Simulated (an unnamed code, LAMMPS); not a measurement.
# Gaps and forces of glassy Ga2O3 (115 atoms) up the ladder of functionals, part 3 of 4

Aim: see how levels and forces of glassy Ga2O3 (115 atoms) change from semilocal to hybrid functionals, and at what cost.

unnamed code; Kohn-Sham DFT, PBE, PAW (set soft_2), plane waves.

The cell: 46 Ga and 69 O. The quench rate of 100 K/ps is orders of magnitude faster than experiment. The network of bonds at the start is that of the classical potential that made the cell. The Brillouin zone is sampled at Γ only, in a cell whose shortest periodic width is 11 Å.

So far. Step 5 (Functional r2SCAN (500 eV)): Forces differ from the reference by 93 meV/Å r.m.s., 15 % of their size; the pressure by -7.7 GPa and the gap by +0.53 eV. Step 6 (Functional LDA): Forces differ from the reference by 120 meV/Å r.m.s., 20 % of their size; the pressure by -11 GPa and the gap by -0.084 eV.

## Step 7: Functional PBE0

PBE0 mixes in a quarter of exact exchange at all ranges.

This step: Kohn-Sham DFT, PBE0, PAW (set soft_2), plane waves (unnamed code).

File input.yaml:

```yaml
crystal:
  lattice:
    - [11.0541, 0.0, 0.0]
    - [0.0, 11.0541, 0.0]
    - [0.0, 0.0, 11.0541]
  atoms:
    [... the 115 atom lines of step 3 ...]
kpoints:
  mp_grid: { grid: [1, 1, 1] }
hamiltonian:
  xc: pbe0
scf:
  occupations: { method: fixed }
output:
  forces: true
  stress: true
  populations: true
  dos:
    method: { smearing: { sigma: 0.08 } }
    de: 0.1
    projected: { site_lists: { Ga: [Ga], O: [O] } }
  eigenvalues: true
```

On the command line:

```bash
dft run input.yaml --threads 6 --pin off --max-ram 102400MiB --backend cuda --events-out ev --progress --plain --runs-dir out
```

Numbers of over 12 decimals in the logs are rounded to 6 here.

The program printed:

```text
[...]
GPU FFT provider: cuFFT
GPU libraries: cuBLAS 13.8.2, cuFFT 12.4.0, cuSOLVER 12.3.4
Crystal: 115 atoms, lattice volume = 1350.735 Å³
Basis set: ecut = 420 eV, 26529 PW (Γ), exchange–correlation on 150×150×150 points (8 copies of the dense FFT grid, shifted against one another)
Bands: 621, of which v1, the nominal top of the filled ones, is band 506 counted from 1 (505 counted from 0)
Symmetry: 1 space group operations
[...]
k-points: 1
[...]
GPU buffer pool allocated for 421875 grid points (all kernels)
[...]
SCF iter   1: F=—  HF=-213181.791798 eV  |F-HF|=—  |Δ(HF+E_count)|=         —  Δρ=2.75e-3  dr2=1.02e-1  ethr=1.77e-3  ⟨swp⟩=10.0  Hψ=2813  notcnv=0
[...]
SCF iter   6: F=—  HF=-213181.804074 eV  |F-HF|=—  |Δ(HF+E_count)|=   8.61e-5  Δρ=7.54e-5  dr2=4.58e-5  ethr=4.01e-8  ⟨swp⟩=3.0  Hψ=1516  notcnv=0
SCF iter   7: F=-213181.804102 eV  HF=-213181.804107 eV  |F-HF|=4.64e-6  |Δ(HF+E_count)|=   3.30e-5  Δρ=4.18e-5  dr2=1.83e-5  ethr=4.53e-9  ⟨swp⟩=3.0  Hψ=1757  notcnv=0
SCF 1 stopped early in 7 iterations: F = -213181.804102 eV  dr2 = 1.83e-5
[...]
GPU FFT provider: cuFFT
GPU libraries: cuBLAS 13.8.2, cuFFT 12.4.0, cuSOLVER 12.3.4
[...]
GPU buffer pool allocated for 421875 grid points (all kernels)
[...]
Exchange kernel: α = 0.2500, full range, Wigner–Seitz truncation, v(0) = 4187.8359 eV·Å³, q-mesh 1×1×1, nearest image of the exchange supercell L = 11.05 Å, pair-density grid 54×54×54, without the augmentation charges, whose exchange is taken in its separable form (sized by the pseudopotential files, [...]
Frozen-core exchange: fock
SCF iter   1: F=—  HF=-213195.150634 eV  |F-HF|=—  |Δ(HF+E_count)|=         —  Δρ=1.67e-2  dr2=1.95e0  ethr=1.81e-8  ⟨swp⟩=12.0  Hψ=4940  notcnv=0  reapply=1
[...]
SCF iter   8: F=—  HF=-213195.243682 eV  |F-HF|=—  |Δ(HF+E_count)|=   1.25e-3  Δρ=1.94e-4  dr2=5.31e-4  ethr=1.22e-8  ⟨swp⟩=5.0  Hψ=1818  notcnv=0
SCF iter   9: F=-213195.243550 eV  HF=-213195.243556 eV  |F-HF|=6.47e-6  |Δ(HF+E_count)|=   1.26e-4  Δρ=2.57e-5  dr2=4.79e-5  ethr=1.22e-8  ⟨swp⟩=4.0  Hψ=1680  notcnv=0
SCF 2 stopped early in 9 iterations: F = -213195.243550 eV  dr2 = 4.79e-5
[...]
hybrid outer 1: dexx = +9.381e-1 eV, tail = 1.59e-3 eV
GPU FFT provider: cuFFT
GPU libraries: cuBLAS 13.8.2, cuFFT 12.4.0, cuSOLVER 12.3.4
GPU buffer pool allocated for 421875 grid points (all kernels)
[...]
Frozen-core exchange: fock
SCF iter   1: F=—  HF=-213195.225457 eV  |F-HF|=—  |Δ(HF+E_count)|=         —  Δρ=5.84e-5  dr2=4.77e-5  ethr=7.87e-7  ⟨swp⟩=4.0  Hψ=1562  notcnv=0
[...]
SCF iter   6: F=—  HF=-213195.225528 eV  |F-HF|=—  |Δ(HF+E_count)|=   6.93e-9  Δρ=1.70e-6  dr2=4.03e-8  ethr=5.78e-12  ⟨swp⟩=5.0  Hψ=1645  notcnv=0  defer=12
SCF iter   7: F=-213195.225528 eV  HF=-213195.225528 eV  |F-HF|=4.80e-9  |Δ(HF+E_count)|=   1.09e-8  Δρ=6.45e-7  dr2=5.92e-9  ethr=3.69e-12  ⟨swp⟩=12.0  Hψ=1674  notcnv=0  reapply=1
SCF 3 converged in 7 iterations: F = -213195.225528 eV  dr2 = 5.92e-9
[...]
GPU FFT provider: cuFFT
GPU libraries: cuBLAS 13.8.2, cuFFT 12.4.0, cuSOLVER 12.3.4
GPU buffer pool allocated for 421875 grid points (all kernels)
[...]
Frozen-core exchange: fock
SCF iter   1: F=—  HF=-213195.225519 eV  |F-HF|=—  |Δ(HF+E_count)|=         —  Δρ=1.90e-6  dr2=4.20e-8  ethr=3.09e-10  ⟨swp⟩=9.0  Hψ=2444  notcnv=0  reapply=1
SCF iter   2: F=-213195.225519 eV  HF=-213195.225519 eV  |F-HF|=5.59e-9  |Δ(HF+E_count)|=   3.59e-8  Δρ=1.16e-6  dr2=9.39e-9  ethr=3.71e-12 (applied; sched 3.47e-12)  ⟨swp⟩=10.0  Hψ=1838  notcnv=0
SCF 4 converged in 2 iterations: F = -213195.225519 eV  dr2 = 9.39e-9
[...]
Free energy (F): -213195.225519 eV
Frozen-core exchange: fock
[...]
Internal energy: -213195.225519 eV  (E = F + TS)
E sigma→0 (E₀):  -213195.225519 eV
Fermi energy:    5.533639 eV
[...]
Σ components = -213195.225519   (vs F -213195.225519, Δ=0.00e0)
--- Forces (eV/Å), atoms counted from 1 ---
  atom   1  Ga     0.61603010     1.99154181     0.45183595
  atom   2  Ga    -0.39572161    -0.63650411     0.37433294
  atom   3  Ga    -0.49224368    -1.02639526     0.04268218
  atom   4  Ga    -1.00823757     1.45979434    -0.50026287
[...]
atom 115  O      0.76911404    -0.50047152     0.41606022
  max |Σ_I F_I| component: 5.50e-5 eV/Å
--- Stress (GPa, compression-positive) ---
      -20.931233       2.241328       1.172446
        2.241328     -19.961701      -0.070644
        1.172446      -0.070644     -20.684932
  P = ⅓ Tr σ = -20.5260 GPa (-205.260 kbar)
--- Band table (eV) ---
[...]
--- Löwdin populations: 115 sites ---
  site symbol       q [e]
     0     Ga     11.9016
     1     Ga     11.8716
     2     Ga     11.9028
[...]
114      O      6.6897
  spilling = 0.003326 (of n_electrons = 1012.000000)
```

Run time: 66 s. Hardware: 1 × NVIDIA H100 80GB HBM3 with 6 threads of AMD EPYC 7R13 (Zen 3), shared host; peak memory 5.8 GiB.

That memory is the host's; the program planned up to 5.9 GiB on the GPU.

Forces differ from the reference by 129 meV/Å r.m.s., 21 % of their size; the pressure by -8.3 GPa and the gap by +2.3 eV. It took 66 s and 25 cycles; the reference's time can't be set against it, since the two runs asked for unlike analyses.

## Step 8: Functional PBEsol

PBEsol restores the gradient expansion of exchange for slowly varying densities and usually gives shorter bonds in solids than PBE.

This step: Kohn-Sham DFT, PBEsol, PAW (set soft_2), plane waves (unnamed code).

input.yaml: that of step 7 with these lines changed.

```diff
@@ -10,3 +10,3 @@
 hamiltonian:
-  xc: pbe0
+  xc: pbesol
 scf:
```

The program printed:

```text
[...]
GPU FFT provider: cuFFT
GPU libraries: cuBLAS 13.8.2, cuFFT 12.4.0, cuSOLVER 12.3.4
Crystal: 115 atoms, lattice volume = 1350.735 Å³
Basis set: ecut = 420 eV, 26529 PW (Γ), exchange–correlation on 150×150×150 points (8 copies of the dense FFT grid, shifted against one another)
Bands: 621, of which v1, the nominal top of the filled ones, is band 506 counted from 1 (505 counted from 0)
Symmetry: 1 space group operations
[...]
k-points: 1
[...]
GPU buffer pool allocated for 421875 grid points (all kernels)
[...]
SCF iter   1: F=—  HF=-210897.630436 eV  |F-HF|=—  |Δ(HF+E_count)|=         —  Δρ=1.63e-2  dr2=2.85e0  ethr=1.77e-3  ⟨swp⟩=5.0  Hψ=1805  notcnv=0  defer=112
[...]
SCF iter  10: F=—  HF=-210896.873332 eV  |F-HF|=—  |Δ(HF+E_count)|=   6.96e-8  Δρ=6.03e-6  dr2=4.92e-7  ethr=1.19e-10  ⟨swp⟩=2.0  Hψ=1016  notcnv=0  defer=108
SCF iter  11: F=-210896.873332 eV  HF=-210896.873332 eV  |F-HF|=1.80e-8  |Δ(HF+E_count)|=   3.06e-8  Δρ=2.51e-6  dr2=9.62e-8  ethr=9.88e-12  ⟨swp⟩=10.0  Hψ=3064  notcnv=0
SCF 1 converged in 11 iterations: F = -210896.873332 eV  dr2 = 9.62e-8
[...]
SCF converged after 11 iterations
Free energy (F): -210896.873332 eV
[...]
Internal energy: -210896.873332 eV  (E = F + TS)
E sigma→0 (E₀):  -210896.873332 eV
Fermi energy:    6.929077 eV
[...]
Σ components = -210896.873332   (vs F -210896.873332, Δ=0.00e0)
--- Forces (eV/Å), atoms counted from 1 ---
  atom   1  Ga     0.48903208     1.92837717     0.27508656
  atom   2  Ga    -0.41610407    -0.50402209     0.28249860
  atom   3  Ga    -0.52704827    -0.85073498    -0.00585803
  atom   4  Ga    -0.88257579     1.42080752    -0.45167788
[...]
atom 115  O      0.62616148    -0.41698808     0.30505899
  max |Σ_I F_I| component: 2.91e-5 eV/Å
--- Stress (GPa, compression-positive) ---
      -18.157438       1.937843       1.057603
        1.937843     -17.508387      -0.117058
        1.057603      -0.117058     -18.071449
  P = ⅓ Tr σ = -17.9124 GPa (-179.124 kbar)
--- Band table (eV) ---
[...]
--- Löwdin populations: 115 sites ---
  site symbol       q [e]
     0     Ga     12.0234
     1     Ga     12.0020
     2     Ga     12.0258
[...]
114      O      6.6067
  spilling = 0.003058 (of n_electrons = 1012.000000)
```

It took 5 s on 1 × NVIDIA H100 80GB HBM3 with 6 threads; peak memory 1.1 GiB.

That memory is the host's; the program planned up to 4.9 GiB on the GPU.

Forces differ from the reference by 53 meV/Å r.m.s., 8.8 % of their size; the pressure by -5.6 GPa and the gap by -0.058 eV.

## Step 9: Functional B3LYP

B3LYP mixes in a fifth of exact exchange at all ranges, with LYP correlation.

This step: Kohn-Sham DFT, B3LYP, PAW (set soft_2), plane waves (unnamed code).

input.yaml: that of step 8 with these lines changed.

```diff
@@ -10,3 +10,3 @@
 hamiltonian:
-  xc: pbesol
+  xc: b3lyp
 scf:
```

The program printed:

```text
[...]
GPU FFT provider: cuFFT
GPU libraries: cuBLAS 13.8.2, cuFFT 12.4.0, cuSOLVER 12.3.4
Crystal: 115 atoms, lattice volume = 1350.735 Å³
Basis set: ecut = 420 eV, 26529 PW (Γ), exchange–correlation on 150×150×150 points (8 copies of the dense FFT grid, shifted against one another)
Bands: 621, of which v1, the nominal top of the filled ones, is band 506 counted from 1 (505 counted from 0)
Symmetry: 1 space group operations
[...]
k-points: 1
[...]
GPU buffer pool allocated for 421875 grid points (all kernels)
[...]
SCF iter   1: F=—  HF=-213677.831038 eV  |F-HF|=—  |Δ(HF+E_count)|=         —  Δρ=1.60e-2  dr2=2.44e0  ethr=1.77e-3  ⟨swp⟩=9.0  Hψ=2797  notcnv=0
[...]
SCF iter   7: F=—  HF=-213677.178141 eV  |F-HF|=—  |Δ(HF+E_count)|=   9.30e-6  Δρ=7.71e-5  dr2=3.79e-5  ethr=3.63e-8  ⟨swp⟩=3.0  Hψ=1409  notcnv=0
SCF iter   8: F=-213677.178160 eV  HF=-213677.178176 eV  |F-HF|=1.56e-5  |Δ(HF+E_count)|=   3.46e-5  Δρ=4.51e-5  dr2=2.53e-5  ethr=3.74e-9  ⟨swp⟩=3.0  Hψ=1704  notcnv=0
SCF 1 stopped early in 8 iterations: F = -213677.178160 eV  dr2 = 2.53e-5
[...]
GPU FFT provider: cuFFT
GPU libraries: cuBLAS 13.8.2, cuFFT 12.4.0, cuSOLVER 12.3.4
[...]
GPU buffer pool allocated for 421875 grid points (all kernels)
[...]
Frozen-core exchange: fock
SCF iter   1: F=—  HF=-213721.111768 eV  |F-HF|=—  |Δ(HF+E_count)|=         —  Δρ=1.42e-2  dr2=1.50e0  ethr=2.50e-8  ⟨swp⟩=12.0  Hψ=4907  notcnv=0  reapply=1
[...]
SCF iter   7: F=—  HF=-213721.023307 eV  |F-HF|=—  |Δ(HF+E_count)|=   9.62e-4  Δρ=1.65e-4  dr2=3.79e-4  ethr=2.50e-8  ⟨swp⟩=4.0  Hψ=2146  notcnv=0
SCF iter   8: F=-213721.023233 eV  HF=-213721.023241 eV  |F-HF|=7.95e-6  |Δ(HF+E_count)|=   6.68e-5  Δρ=4.85e-5  dr2=6.30e-5  ethr=2.50e-8  ⟨swp⟩=3.0  Hψ=1475  notcnv=0
SCF 2 stopped early in 8 iterations: F = -213721.023233 eV  dr2 = 6.30e-5
[...]
hybrid outer 1: dexx = +4.965e-1 eV, tail = 8.10e-4 eV
GPU FFT provider: cuFFT
GPU libraries: cuBLAS 13.8.2, cuFFT 12.4.0, cuSOLVER 12.3.4
GPU buffer pool allocated for 421875 grid points (all kernels)
[...]
Frozen-core exchange: fock
SCF iter   1: F=—  HF=-213721.014626 eV  |F-HF|=—  |Δ(HF+E_count)|=         —  Δρ=9.96e-5  dr2=1.56e-4  ethr=4.00e-7  ⟨swp⟩=4.0  Hψ=1494  notcnv=0
[...]
SCF iter   6: F=—  HF=-213721.014631 eV  |F-HF|=—  |Δ(HF+E_count)|=   2.49e-8  Δρ=1.74e-6  dr2=5.32e-8  ethr=1.32e-11  ⟨swp⟩=4.0  Hψ=1601  notcnv=0
SCF iter   7: F=-213721.014631 eV  HF=-213721.014631 eV  |F-HF|=8.44e-10  |Δ(HF+E_count)|=   9.63e-9  Δρ=4.13e-7  dr2=4.51e-9  ethr=5.68e-12 (applied; sched 3.92e-12)  ⟨swp⟩=3.0  Hψ=1409  notcnv=0
SCF 3 converged in 7 iterations: F = -213721.014631 eV  dr2 = 4.51e-9
[...]
GPU FFT provider: cuFFT
GPU libraries: cuBLAS 13.8.2, cuFFT 12.4.0, cuSOLVER 12.3.4
GPU buffer pool allocated for 421875 grid points (all kernels)
[...]
Frozen-core exchange: fock
SCF iter   1: F=—  HF=-213721.014629 eV  |F-HF|=—  |Δ(HF+E_count)|=         —  Δρ=1.30e-6  dr2=2.12e-8  ethr=8.22e-11  ⟨swp⟩=9.0  Hψ=2414  notcnv=0  reapply=1
[...]
SCF iter   2: F=-213721.014629 eV  HF=-213721.014629 eV  |F-HF|=2.01e-9  |Δ(HF+E_count)|=   4.69e-9  Δρ=5.18e-7  dr2=3.98e-9  ethr=3.32e-12 (applied; sched 1.63e-12)  ⟨swp⟩=4.0  Hψ=1448  notcnv=0
SCF 4 converged in 2 iterations: F = -213721.014629 eV  dr2 = 3.98e-9
[...]
Free energy (F): -213721.014629 eV
Frozen-core exchange: fock
[...]
Internal energy: -213721.014629 eV  (E = F + TS)
E sigma→0 (E₀):  -213721.014629 eV
Fermi energy:    5.928647 eV
[...]
Σ components = -213721.014629   (vs F -213721.014629, Δ=0.00e0)
--- Forces (eV/Å), atoms counted from 1 ---
  atom   1  Ga     0.57527799     2.01491528     0.40012802
  atom   2  Ga    -0.44017429    -0.55060016     0.29777651
  atom   3  Ga    -0.50899979    -1.00726349    -0.07784504
  atom   4  Ga    -0.93101327     1.45058800    -0.52928411
[...]
atom 115  O      0.78306382    -0.53666589     0.42119087
  max |Σ_I F_I| component: 6.79e-5 eV/Å
--- Stress (GPa, compression-positive) ---
      -16.166797       2.159857       1.155553
        2.159857     -15.316370      -0.009905
        1.155553      -0.009905     -15.955928
  P = ⅓ Tr σ = -15.8130 GPa (-158.130 kbar)
--- Band table (eV) ---
[...]
--- Löwdin populations: 115 sites ---
  site symbol       q [e]
     0     Ga     11.9060
     1     Ga     11.8846
     2     Ga     11.9105
[...]
114      O      6.6875
  spilling = 0.003131 (of n_electrons = 1012.000000)
```

Run time: 64 s. Hardware: 1 × NVIDIA H100 80GB HBM3 with 6 threads; peak memory 5.8 GiB.

That memory is the host's; the program planned up to 5.9 GiB on the GPU.

Forces differ from the reference by 111 meV/Å r.m.s., 18 % of their size; the pressure by -3.5 GPa and the gap by +1.8 eV. It took 64 s and 25 cycles; the reference's time can't be set against it, since the two runs asked for unlike analyses.

## Step 10: Changed: accuracy = "medium"

Changed here: accuracy = "medium".

This step: Kohn-Sham DFT, PBE, PAW (set soft_2), plane waves (unnamed code).

input.yaml: that of step 9 with these lines changed.

```diff
@@ -10,3 +10,3 @@
 hamiltonian:
-  xc: b3lyp
+  xc: pbe
 scf:
@@ -22 +22,2 @@
   eigenvalues: true
+accuracy: medium
```

The program printed:

```text
[...]
GPU FFT provider: cuFFT
GPU libraries: cuBLAS 13.8.2, cuFFT 12.4.0, cuSOLVER 12.3.4
Crystal: 115 atoms, lattice volume = 1350.735 Å³
Basis set: ecut = 420 eV, 26529 PW (Γ), exchange–correlation on 150×150×150 points (8 copies of the dense FFT grid, shifted against one another)
Bands: 621, of which v1, the nominal top of the filled ones, is band 506 counted from 1 (505 counted from 0)
Symmetry: 1 space group operations
[...]
k-points: 1
[...]
GPU buffer pool allocated for 421875 grid points (all kernels)
[...]
SCF iter   1: F=—  HF=-213181.609341 eV  |F-HF|=—  |Δ(HF+E_count)|=         —  Δρ=2.71e-3  dr2=1.02e-1  ethr=1.77e-3  ⟨swp⟩=5.0  Hψ=1796  notcnv=0  defer=112
[...]
SCF iter   9: F=—  HF=-213181.611745 eV  |F-HF|=—  |Δ(HF+E_count)|=   4.33e-7  Δρ=4.84e-6  dr2=3.51e-7  ethr=2.15e-10  ⟨swp⟩=2.0  Hψ=976  notcnv=0  defer=108
SCF iter  10: F=-213181.611746 eV  HF=-213181.611746 eV  |F-HF|=2.08e-8  |Δ(HF+E_count)|=   1.57e-7  Δρ=1.97e-6  dr2=5.76e-8  ethr=9.88e-12  ⟨swp⟩=12.0  Hψ=2910  notcnv=0
SCF 1 converged in 10 iterations: F = -213181.611746 eV  dr2 = 5.76e-8
[...]
SCF converged after 10 iterations
Free energy (F): -213181.611746 eV
[...]
Internal energy: -213181.611746 eV  (E = F + TS)
E sigma→0 (E₀):  -213181.611746 eV
Fermi energy:    7.077129 eV
[...]
Σ components = -213181.611746   (vs F -213181.611746, Δ=0.00e0)
--- Forces (eV/Å), atoms counted from 1 ---
  atom   1  Ga     0.42007852     1.96652409     0.14720096
  atom   2  Ga    -0.47420246    -0.42810442     0.20556860
  atom   3  Ga    -0.58403774    -0.83178161    -0.07600459
  atom   4  Ga    -0.81329252     1.47618093    -0.49973009
[...]
atom 115  O      0.60287428    -0.45027300     0.34440942
  max |Σ_I F_I| component: 3.82e-5 eV/Å
--- Stress (GPa, compression-positive) ---
      -12.405818       1.835472       1.044433
        1.835472     -11.966755      -0.099746
        1.044433      -0.099746     -12.445010
  P = ⅓ Tr σ = -12.2725 GPa (-122.725 kbar)
--- Band table (eV) ---
[...]
--- Löwdin populations: 115 sites ---
  site symbol       q [e]
     0     Ga     11.9933
     1     Ga     11.9750
     2     Ga     11.9972
[...]
114      O      6.6280
  spilling = 0.002973 (of n_electrons = 1012.000000)
```

Run time: 3 s. Hardware: 1 × NVIDIA H100 80GB HBM3 with 6 threads; peak memory 1.2 GiB.

That memory is the host's; the program planned up to 4.9 GiB on the GPU.

Forces differ from the reference by 0 meV/Å r.m.s., 1.0e-4 % of their size. The change had no effect here: energy, forces and cycles are those of the reference.

## Step 11: Cost against change

Differences are against the plane-wave reference (Kohn-Sham DFT, PBE, PAW (set soft_2), plane waves), whose r.m.s. force component is 0.601 eV/Å. Energies are set beside the reference only for runs with its functional, potentials and electron count. Times are for 1 × NVIDIA H100 80GB HBM3 with 6 threads of AMD EPYC 7R13 (Zen 3), shared host. The reference's time includes grids, which some other runs skip.

```csv
run,"Δ force, r.m.s. (meV/Å)",share of r.m.s. force (%),Δ energy (meV/atom),Δ pressure (GPa),Δ gap (eV),cycles,time,host memory (GiB),planned on the GPU (GiB)
reference,-,-,-,-,-,10,4.2 s,1.2,4.9
functional HSE06,128,21.3,-,-8.05,1.54,24,60 s,5.7,5.9
functional r2SCAN (500 eV),92.6,15.4,-,-7.71,0.532,10,4.9 s,1.4,5.6
functional LDA,120,19.9,-,-10.7,-0.084,11,3.3 s,1.1,4.9
functional PBE0,129,21.5,-,-8.25,2.26,25,66 s,5.8,5.9
functional PBEsol,52.7,8.77,-,-5.64,-0.0582,11,5 s,1.1,4.9
functional B3LYP,111,18.5,-,-3.54,1.83,25,64 s,5.8,5.9
accuracy = "medium",0,1.0e-4,0,0,0,10,3 s,1.2,4.9
```

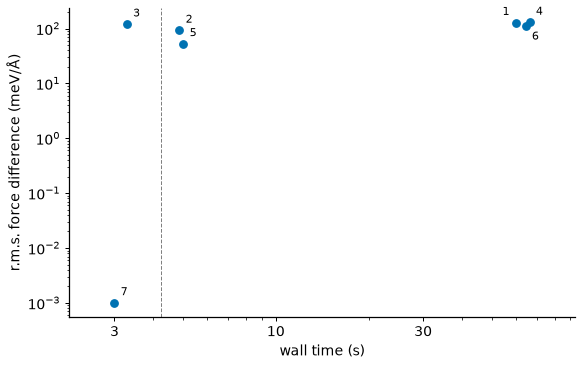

Force difference from the reference against wall time; the dashed line marks the reference's time. Points: 1 functional HSE06; 2 functional r2SCAN (500 eV); 3 functional LDA; 4 functional PBE0; 5 functional PBEsol; 6 functional B3LYP; 7 accuracy = "medium".

(Continued in part 4 of 4.)

[Logs are printed without paths, hosts, clocks, repeated set-up lines and the standing remarks that a program may print on its own settings, such as how far it seeks lower states.]

[Hosts, paths, dates, database ids (printed as entryN), source tags and the programs' standing remarks are cut or masked in the printed files.]
